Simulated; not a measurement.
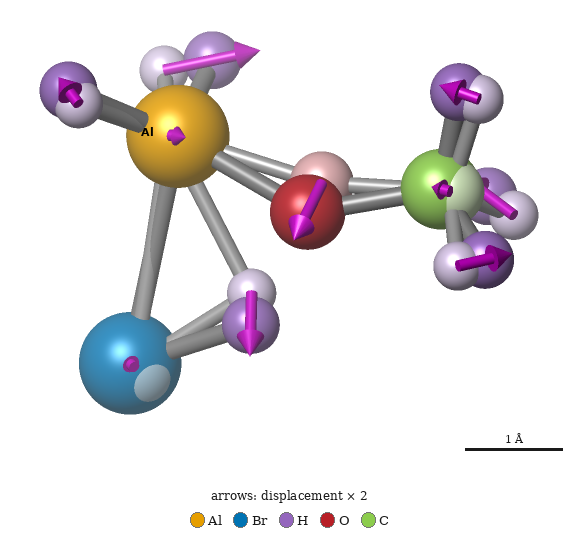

A constrained relaxation of CH₆AlBrO. The starting structure is drawn faded, the final one solid; purple arrows show the displacements, magnified 2 times. The two geometries are superimposed by the best rigid fit.

The picture is a ball-and-stick view, seen from a free direction.

The reaction that was planned forms Al1–O6, Br2–H5 and breaks Al1–Br2, H5–O6 (atoms numbered from 1 in input order).

These are results of RKS PBE0-D4/def2-SVP, not measurements. Set-up: held fixed: the distance between atoms 1 (Al) and 6 (O), the distance between atoms 2 (Br) and 5 (H), the distance between atoms 1 (Al) and 2 (Br), the distance between atoms 5 (H) and 6 (O), counting from 1; force threshold 0.04 eV/Å; at most 150 steps.

What happened in the run?

Answer. An H atom moves most after the best rigid fit: 0.52 Å. Largest moves by element: H 0.52 Å, O 0.45 Å, C 0.11 Å, Al 0.10 Å, Br 0.09 Å. Near-neighbour distances that change, for instance: Al–H 1.847 → 2.107 Å, Al–H 1.541 → 1.591 Å, C–H 1.093 → 1.102 Å, C–O 1.411 → 1.404 Å. Bond angles that change, for instance: Al–O–C 166.3° → 136.2°, Al–Br–H 48.1° → 57.8°, Br–Al–O 84.6° → 79.8°. After 13 accepted moves (15 points after the start) the energy has fallen by 28.4 kJ/mol. The largest force component left free by the constraints goes from 1.2 to 0.031 eV/Å. The line search rejected the trial steps at points 12, 14 of the run, counted from 0. The forces were under the threshold at step 8 (counted from 0), but the run went on from there. Cost: 15 s on 8 threads of Arm Neoverse V2 (shared host).
